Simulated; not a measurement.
A series of calculations on CH$_{6}$OSi and related structures

## 1. Relaxation

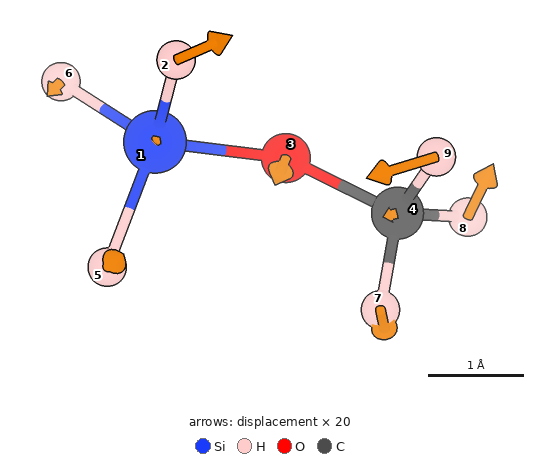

This is a relaxation of CH₆OSi. The starting structure is drawn; orange arrows show the displacements, 20 times their true length. The two geometries are superimposed by the best rigid fit.

Style: ball-and-stick. Shown from a free direction.



Computed with RKS PBE0-D4/def2-TZVP. Settings: force threshold 0.005 eV/Å; at most 200 steps.

> Which element moves most?

Hydrogen: up to 0.045 Å, against 0.022 Å for oxygen.

> What did the optimiser do to the structure, and how much energy did it gain?

The largest move after the best rigid fit is that of H9, 0.045 Å. By element the largest moves are H 0.045 Å, O 0.022 Å, C 0.008 Å, Si 0.004 Å. Over 7 geometry steps the energy falls by 0.02 kcal/mol. The largest force component goes from 0.091 to 0.0044 eV/Å. Cost: 6 s on 8 threads of Arm Neoverse V1 (shared host).

## 2. Relaxation

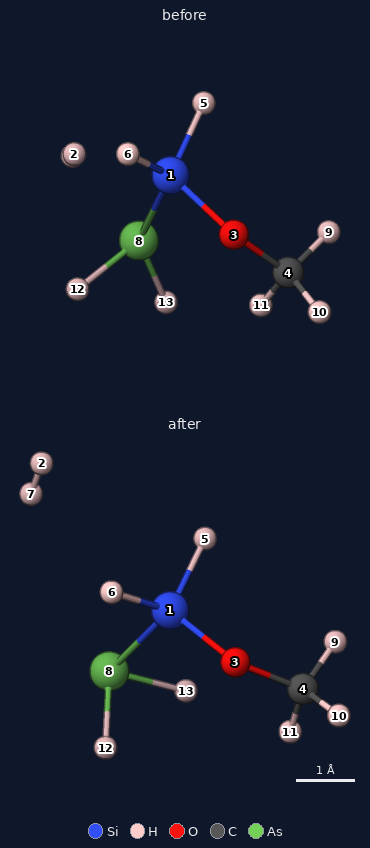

The structure of CH$_{9}$AsOSi (started from a transition state, displaced along its imaginary mode) before (top) and after (bottom) a relaxation, at one scale.

Style: ball-and-stick. Shown from a free direction.

Theory: RKS PBE0-D4/def2-TZVP. Settings: force threshold 0.005 eV/Å; at most 200 steps.

### Describe what moved and what it gained.

The energy falls by 257.6 kJ/mol in 30 accepted moves (33 points after the start). The largest force component goes from 7.1 to 0.0024 eV/Å. The line search rejected the trial steps at points 13, 23, 26 of the run, counted from 0. The forces were under the threshold at step 21 (counted from 0), but the run went on from there. H2 moves most after the best rigid fit: 1.83 Å. By element the largest moves are H 1.83 Å, As 0.67 Å, Si 0.55 Å, O 0.35 Å, C 0.29 Å. Some distances before and after: H2–As8 2.298 → 3.943 Å, Si1–H2 2.001 → 3.495 Å, H7–As8 1.999 → 3.418 Å, Si1–As8 2.670 → 2.366 Å. Among the angles between lasting bonds that change: Si1–As8–H13 141.7° → 92.2°, H6–Si1–As8 137.3° → 108.8°, O3–Si1–As8 101.5° → 115.3°. Among other motions, groups turn about Si1–As8 by about 40°.

## 3. Reaction

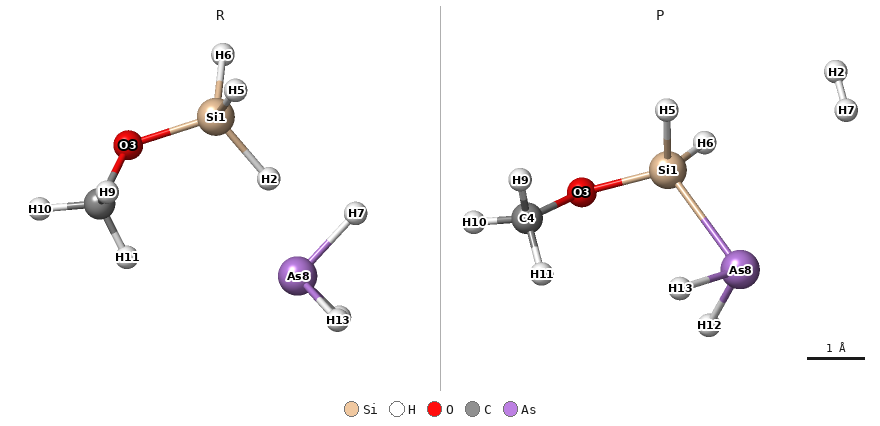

Reactant (R) and product (P) of one elementary step of CH9AsOSi. Style: ball-and-stick. Shown from a free direction.

Stationary points at PBE0-D4/def2-TZVP, single-point energies with CCSD(T)/CBS (def2-TZVPP where no basis is named). The energies are electronic, without zero-point or thermal terms, and both ends are the minima reached downhill from the saddle, with any fragments still in contact. CCSD(T)/CBS stands for a frozen-core estimate: MP2 correlation extrapolated from def2-TZVPP and def2-QZVPP, CCSD(T) minus MP2 from the smaller set.

What is the transition state like, and how high is the barrier?

Counted by bonded pieces, R holds AsH₃ + CH₆OSi and P holds CH₇AsOSi + H₂. From R over the saddle to P, bonds form: Si1–As8 (3.97 → 2.64 → 2.37 Å), H2–H7 (3.23 → 1.06 → 0.75 Å). Bonds break: Si1–H2 (1.49 → 1.76 → 3.49 Å), H7–As8 (1.52 → 1.71 → 3.42 Å). The saddle has one imaginary mode, 1340i cm⁻¹. With CCSD(T)/CBS the barrier is 58.2 kcal/mol from R and 60.6 kcal/mol from P, and P lies 2.4 kcal/mol below R.

The saddle point in the same view, with dashed sticks for the bonds that form or break:

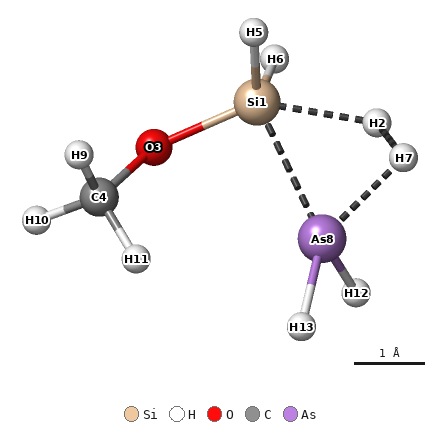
